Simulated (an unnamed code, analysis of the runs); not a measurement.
# Scatterers in a linear Hf chain, part 3 of 5

Which defect blocks the current most, and in which spin?

unnamed code; DFT PBE, plane waves, PAW; relaxation of a chain's period (the session's first sound run).

So far, absolute moment (μB): step 2 (relaxing the period) 0.169; step 3 (channels of the lead, other starting moments, k-mesh 1×1×31) 0.216.

### 5. Transmission, 13 atoms, defect C set into the chain

This step: DFT PBE, plane waves, PAW; transmission of a junction in a chain (unnamed code).

The cell is now read as a scatterer between two semi-infinite leads, named by two sites one period apart. The scattering states in its self-consistent potential are matched to the leads' states at each energy. One point across is taken, as for a wire in vacuum.

input.yaml reads:

```yaml
crystal:
  lattice:
    - [7.5, 0.0, 0.0]
    - [0.0, 7.5, 0.0]
    - [0.0, 0.0, 32.7169100335]
  atoms:
    - { symbol: Hf, position: [0.5, 0.5, 0.0], spin: 0.17 }
    - { symbol: Hf, position: [0.5, 0.5, 0.07947702], spin: 0.17 }
    - { symbol: Hf, position: [0.5, 0.5, 0.158954039], spin: 0.17 }
    - { symbol: Hf, position: [0.5, 0.5, 0.238431059], spin: 0.17 }
    - { symbol: Hf, position: [0.5, 0.5, 0.317612783], spin: 0.08 }
    - { symbol: Hf, position: [0.5, 0.5, 0.3974639048], spin: 0.1 }
    - { symbol: Hf, position: [0.5, 0.5, 0.478306579], spin: 0.07 }
    - { symbol: Hf, position: [0.5, 0.5, 0.5972102228] }
    - { symbol: Hf, position: [0.5, 0.5, 0.685341751], spin: -0.38 }
    - { symbol: Hf, position: [0.5, 0.5, 0.761568941], spin: 0.17 }
    - { symbol: Hf, position: [0.5, 0.5, 0.841045961], spin: 0.17 }
    - { symbol: Hf, position: [0.5, 0.5, 0.92052298], spin: 0.17 }
    - { symbol: C, position: [0.5, 0.5, 0.5382971322] }
magnetization:
  spin_polarized: true
kpoints:
  mp_grid: { grid: [1, 1, 4] }
scf:
  occupations: { method: fermi_dirac, width: 0.05 }
hamiltonian:
  xc: pbe
output:
  transmission:
    e_range: [-2, 2]
    de: 0.035
    kmesh: [1, 1]
    reduced_basis: true
    leads: [[11, 0]]
  dos: { projected: true, e_range: [-4, 3] }
  write_potential: true
  write_density: true
  volumetric_format: npy
  elf: true
```

On the command line:

```sh
> dft run input.yaml --threads 4 --pin off --max-ram 8192MiB --backend cpu --events-out ev --progress --plain --runs-dir out
```

Numbers of over 12 decimals in the logs are rounded to 6 here.

Log:

```text
[...]
Crystal: 13 atoms, lattice volume = 1840.326 Å³
Basis set: ecut = 420 eV, 35973 PW (Γ)
Bands: 191, of which v1, the nominal top of the filled ones, is band 158 counted from 1 (157 counted from 0)
Symmetry: 8 space group operations
[...]
k-points: 3 of 4 (time reversal used)
[...]
Starting moments: Σ|m| = 1.82 μB on 11 of 13 sites
[...]
SCF iter   1: F=—  HF=-188862.103201 eV  |F-HF|=—  |Δ(HF+E_count)|=         —  Δρ=1.97e-2 (↑1.95e-2 ↓1.97e-2)  dr2=5.75e1  dr2_m=2.46e-2  M=0.226 μB ∫|m|=0.457 μB  β_m=0.30  ethr=3.10e-3  ⟨swp⟩=7.0  Hψ=4526  notcnv=0
[...]
SCF iter  40: F=-188855.923564 eV  HF=-188855.923564 eV  |F-HF|=2.42e-9  |Δ(HF+E_count)|=   4.80e-9  Δρ=1.48e-7 (↑1.48e-7 ↓1.39e-7)  dr2=2.77e-9  dr2_m=2.60e-10  M=1.510 μB ∫|m|=2.889 μB  ethr=1.00e-12  ⟨swp⟩=4.0  Hψ=3283  notcnv=0
SCF 1 converged in 40 iterations: F = -188855.923564 eV  dr2 = 2.77e-9
[...]
transmission: 84 of 504 steps passed
transmission: 126 of 504 steps passed
[...]
transmission: 504 of 504 steps passed
WARN: The output density's exchange-correlation potential varies sharply where the density is thin. Do not read a vacuum level from v_tot or v_xc, or from such a field of the output density. On a cell that repeats whose density bears no net charge and no dipole along the vacuum's axis use v_es (v_loc + v_h of the components); under efield.dipole_correction with no amplitude use v_es + v_field, which holds any externa [...]
SCF converged after 40 iterations
the last check of whether an eigenvalue changes by more than its tolerance under the output density was not made (no_room)
Magnetization: 1.5100 μB (158.7550 up, 157.2450 down)
Absolute magnetization: 2.9079 μB (∫|ρ↑−ρ↓|, with the PAW one-centre terms)
[...]
Per-site moments (μB) at R_I (Å): [(0.140698, 1.072600), (0.00509019, 1.072600), (0.091984, 1.072600), (0.00928643, 1.068615), (-0.017756, 1.068615), (-0.031001, 1.077649), (-0.017962, 0.809616), (0.000201788, 0.795075), (0.105145, 1.028741), (0.034347, 1.028741), (0.153827, 1.072600), (0.049102, 1.072600), (0.00206768, 0.795075)]
Free energy (F): -188855.923564 eV
[...]
Internal energy: -188855.704670 eV  (E = F + TS)
E sigma→0 (E₀):  -188855.814117 eV
Entropy (-TS):   -0.218894 eV (-16.838 meV/atom)
Fermi energy:    0.155996 eV
[...]
--- Band table (eV; the first three rows and the last of 6) ---
  k-point 0 ↑: bands = [... 154 lower, -0.2204, 0.0252, 0.0252, 0.0656, 0.1132, 0.2093, 0.2839, 0.2839, ... 29 higher]
  k-point 1 ↑: bands = [... 154 lower, -0.1588, -0.0553, -0.0553, 0.1136, 0.1165, 0.2075, 0.3259, 0.3380, ... 29 higher]
  k-point 2 ↑: bands = [... 154 lower, -0.1336, -0.1336, -0.0319, 0.1139, 0.1504, 0.2058, 0.2452, 0.3266, ... 29 higher]
  k-point 2 ↓: bands = [... 154 lower, -0.0977, -0.0977, 0.0185, 0.2607, 0.2706, 0.3209, 0.3575, 0.3677, ... 29 higher]
--- Transmission ---
  basis      : 497 plane waves across, 42 finite elements along
  points     : 1, standing for a mesh of 1 x 1
[...]
crystal 0  : Hf1, at the sites [11, 0], period 2.6002 Å, over 18.20 Å; its Hamiltonian steps by up to 90.9 meV: too much for a lead, lay more layers or, if its atoms are ordered, name the step of that order
[...]
filled         : 10.2 meV over the level at which it is neutral
    channels       : 5.000000e0 up, 4.000000e0 down
[...]
junction   : crystal 0 to crystal 0, 0.60 to 30.72 Å
    transmission   : 1.357402e0 up, 1.613525e0 down
    error estimate : 6.141050e-4 up, 4.019232e-4 down from the reduction of the transverse basis, at the most 8.188082e-3 at 1.115000 eV
    conductance    : 2.0506e14 S/m² at 300 K (2.0554e14 on every other energy)
    error estimate : 0.2 % from the energy spacing and 0.0 % from band edges of the leads and from resonances (wavevectors taken as independent; lower de), 0.0 % from the reduction of the transverse basis, 14.7 % from the steps of its leads' Hamiltonians or their offsets (lay more layers), 0.0 % from the distance to neutral
    resistance     : 3.1716e-3 Ω µm² beyond half of each lead's own
```

It took 7.2 min on 4 threads of Arm Neoverse V1, shared host; peak memory 5.8 GiB.

This step gave:

```
energy at zero smearing                                       : -188855.8141 eV
total moment                                                  : 1.510 μB
absolute moment                                               : 2.908 μB
transmission at the energy nearest the Fermi level, spin up   : 1.357
transmission at the energy nearest the Fermi level, spin down : 1.614
step of the lead's Hamiltonian                                : 90.9 meV
conductance of the junction                                   : 1.489 G₀
```

Table of transmission by energy, zero at the Fermi level:

```csv
energy (eV),spin up,spin down
-2.000,0.960,0.965
-1.790,0.893,0.993
-1.615,0.793,0.993
-1.405,0.757,0.820
-1.195,0.891,0.888
-0.985,0.784,0.811
-0.810,1.01,1.25
-0.600,1.18,1.09
-0.390,1.17,1.21
-0.215,1.20,1.64
-0.005,1.36,1.61
0.205,1.76,1.45
0.415,2.22,1.57
0.590,2.33,1.92
0.800,2.67,2.54
0.975,3.05,2.61
1.010,2.97,2.60
1.185,1.03,1.10
1.395,0.736,0.883
1.605,0.511,0.668
1.815,0.604,0.624
```

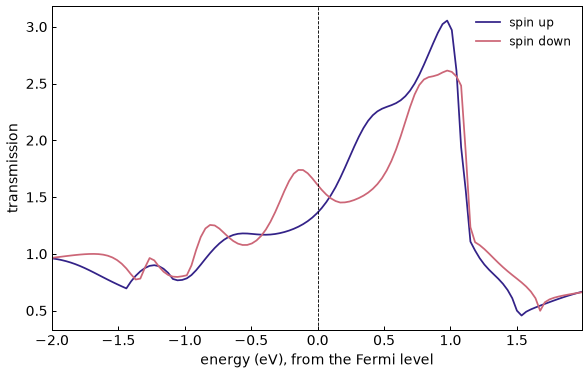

Transmission against energy.

Open channels of the lead against energy, zero at the Fermi level:

```
energy (eV)  spin up  spin down
     -2.000        1          1
     -1.790        1          1
     -1.615        1          1
     -1.405        3          1
     -1.195        3          3
     -0.985        4          3
     -0.810        4          4
     -0.600        4          4
     -0.390        4          4
     -0.215        4          4
     -0.005        5          4
      0.205        6          6
      0.415        6          6
      0.590        6          6
      0.800        6          6
      1.010        6          6
      1.185        4          4
      1.395        4          4
      1.605        3          4
      1.815        3          3
```

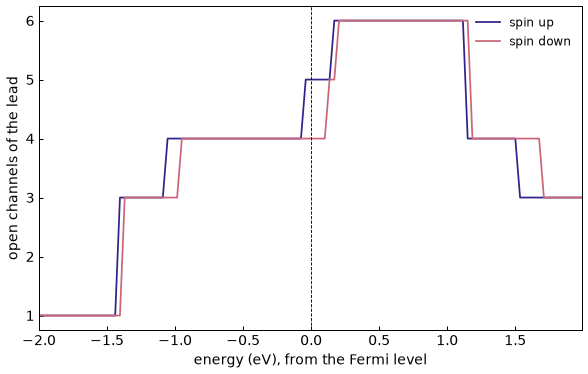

Open channels of the lead against energy.

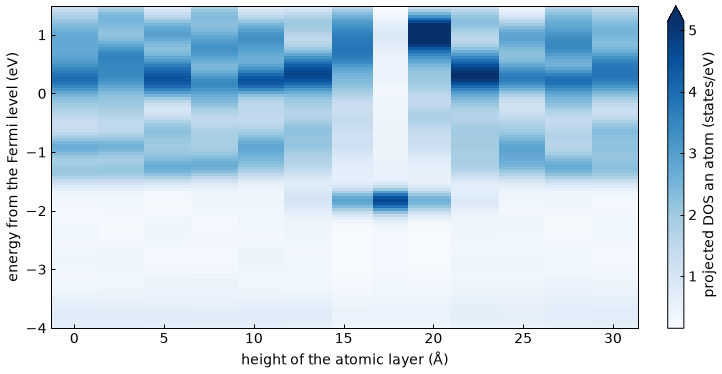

Projected DOS an atom over height of the atomic layer and energy from the Fermi level. Layers: Hf Hf Hf Hf Hf Hf Hf C Hf Hf Hf Hf Hf (hydrogen named only where alone); broadened by a Gaussian of 0.15 eV, since few k-points sample the long cell.

Site moment by atom:

```
atom  site moment (μB)
 Hf1             0.141
 Hf2             0.005
 Hf3             0.092
 Hf4             0.009
 Hf5            -0.018
 Hf6            -0.031
 Hf7            -0.018
 Hf8             0.000
 Hf9             0.105
Hf10             0.034
Hf11             0.154
Hf12             0.049
 C13             0.002
```

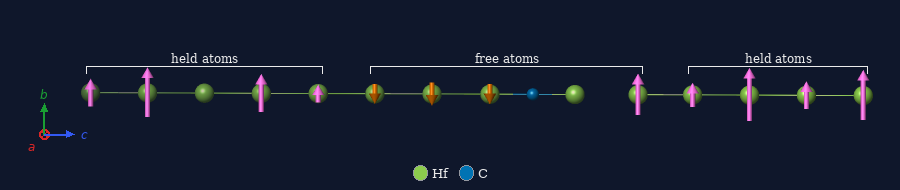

Site moment as arrows, the longest 0.154 μB. Up and down stand for the sign. Arrows give size and sign along the axis of quantisation, drawn up and down the page. Each arrow also spans its atom, so small moments look longer than they are. The two directions have two colours. Some periodic images of atoms are drawn too.

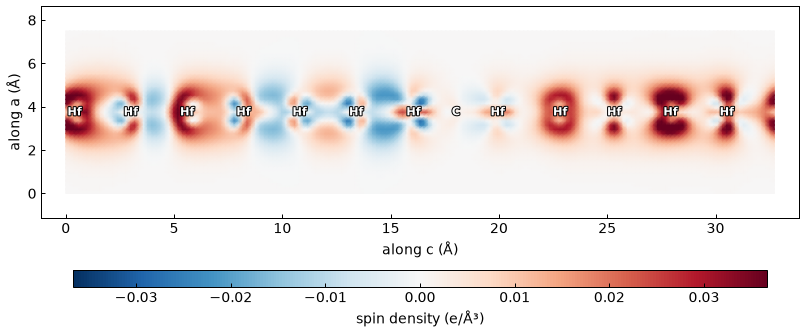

Spin density in the ca plane at fractional y = 0.500, with atoms of Hf and C within 0.2 Å of it.

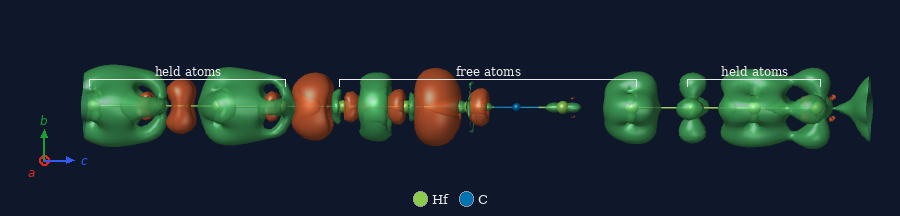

Surfaces of spin density = ±0.0085 e/Å³, which hold about 50 % of the integral of its size. The two colours are the two signs.

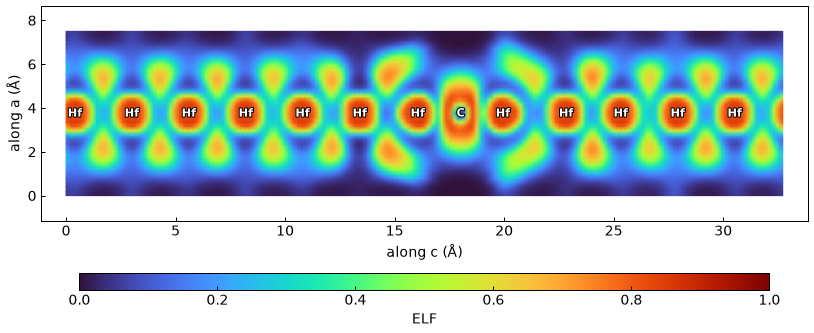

ELF in the ca plane at fractional y = 0.500, with atoms of Hf and C within 0.2 Å of it. It is the smooth field of the valence electrons, not physical close to the nuclei.

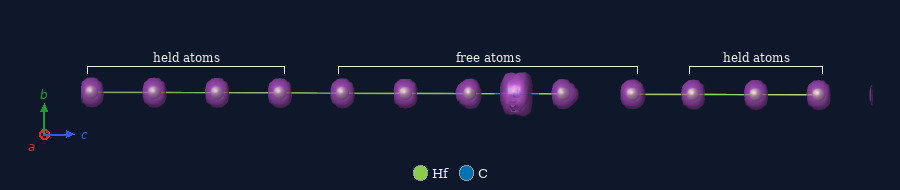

Surface of ELF = 0.78.

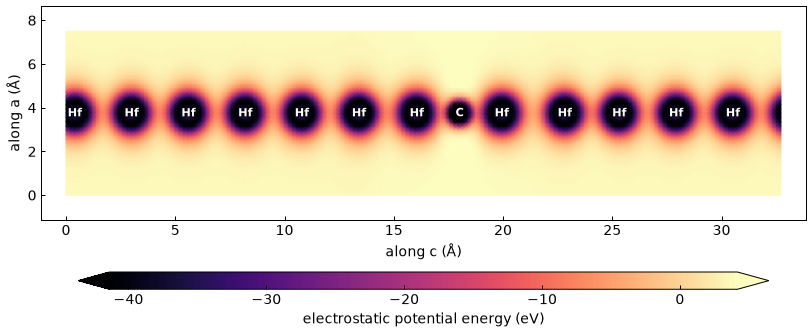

Electrostatic potential energy in the ca plane at fractional y = 0.500, with atoms of Hf and C within 0.2 Å of it. With pseudopotentials it is smooth inside the atoms' cores, unlike the true potential.

By hand: the program gives 2.0506 × 10^14 S/m² over the cell's cross-section of 56.25 Å² = 5.625 × 10^-19 m², so one cell conducts 1.153 × 10^-4 S. Divided by G0 = 2e²/h = 7.748 × 10^-5 S this is 1.49 G0, a resistance of 8.67 kΩ.

The conductance is 1.49 G₀, with 5 spin-up and 4 spin-down channels open in the lead. The lead's Hamiltonian steps by 90.9 meV, which the program calls too much for a lead. The largest term of the program's error estimate is 15 %.

### 6. Landauer integrals, 13 atoms

This step: Landauer integrals over the computed T(E), interpolated linearly between its energies (analysis of the runs above).

Conductance and thermopower are moments of T(E) over the thermal window; sliding the window along E stands for a gate that leaves T(E) rigid.

This step gave:

```
conductance at 300 K, interpolated from T(E) : 1.489 G₀
thermopower at 300 K                         : -0.03655 μV/K
Lorenz number over L0                        : 1.005
spin polarisation of the transmission        : -8.170 %
```

T(E) held rigid; rough near sharp steps of T(E). Table of conductance at 300 K by shift of the leads' level:

```
shift of the leads' level (eV)  conductance at 300 K (G₀)
                          -1.6                      0.885
                          -1.4                      0.798
                          -1.2                      0.885
                          -1.0                      0.814
                          -0.8                       1.12
                          -0.6                       1.14
                          -0.4                       1.19
                          -0.2                       1.43
                           0.0                       1.49
                           0.2                       1.60
                           0.4                       1.88
                           0.6                       2.15
                           0.8                       2.59
                           1.0                       2.70
                           1.2                       1.11
                           1.4                      0.799
                           1.6                      0.587
```

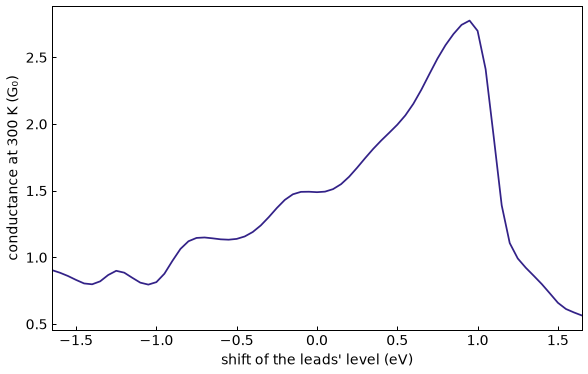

Conductance at 300 K against shift of the leads' level.

T(E) held rigid; rough near sharp steps of T(E). Table of thermopower at 300 K by shift of the leads' level:

| shift of the leads' level (eV) | thermopower at 300 K (μV/K) |
| --- | --- |
| -1.50 | 4.94 |
| -1.25 | -1.33 |
| -1.00 | -7.16 |
| -0.75 | -1.78 |
| -0.50 | -1.56 |
| -0.25 | -6.93 |
| 0.00 | -0.0365 |
| 0.25 | -6.13 |
| 0.50 | -4.76 |
| 0.75 | -6.36 |
| 1.00 | 9.70 |
| 1.25 | 13.8 |
| 1.50 | 13.2 |

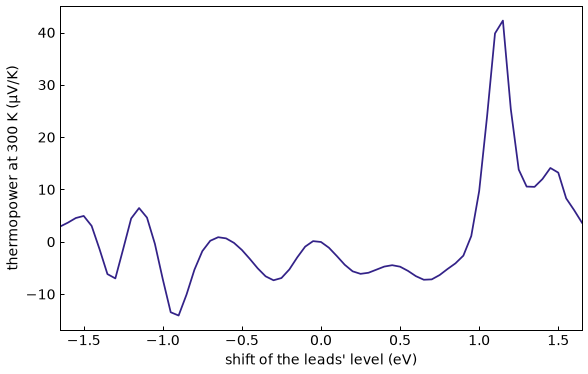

Thermopower at 300 K against shift of the leads' level.

The two levels move by half the bias each and T(E) is held rigid. Table of current from the zero-bias T(E) by bias:

```
bias (V)  current from the zero-bias T(E) (μA)
   0.000                                     0
   0.100                                  11.5
   0.200                                  23.1
   0.300                                  34.8
   0.400                                  46.6
   0.500                                  58.3
   0.600                                  70.1
   0.700                                  81.9
   0.800                                  93.8
   0.900                                   106
   1.000                                   118
   1.100                                   130
   1.200                                   143
   1.300                                   156
   1.400                                   169
   1.500                                   183
   1.600                                   197
   1.700                                   212
   1.800                                   226
   1.900                                   240
   2.000                                   254
```

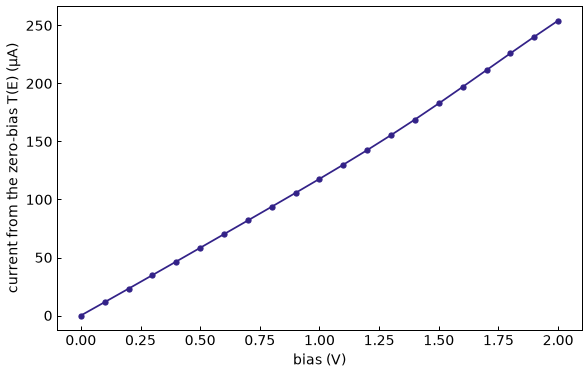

Current from the zero-bias T(E) against bias.

By hand, Mott's formula: S = −(π²k²T/3e) d ln T/dE, and π²k²T/3e = 7.33 μV/K × eV at 300 K. The computed T is 3.00 at -0.075 eV and 2.98 at +0.065 eV (both spins added), so d ln T/dE ≈ -0.0474 per eV and S ≈ 0.348 μV/K, against -0.0365 from the integrals.

The thermopower is -0.0365 μV/K. The Lorenz ratio is 1.01, where the Wiedemann-Franz law gives 1. Moving the level by up to 0.1 eV either way gives -2.7 to 0.12 μV/K.

[end of part 3 of 5]

[Logs are printed without paths, hosts, clocks, repeated set-up lines and the standing remarks that a program may print on its own settings, such as how far it seeks lower states.]

[Hosts, paths, dates, database ids (printed as entryN), source tags and the programs' standing remarks are cut or masked in the printed files.]
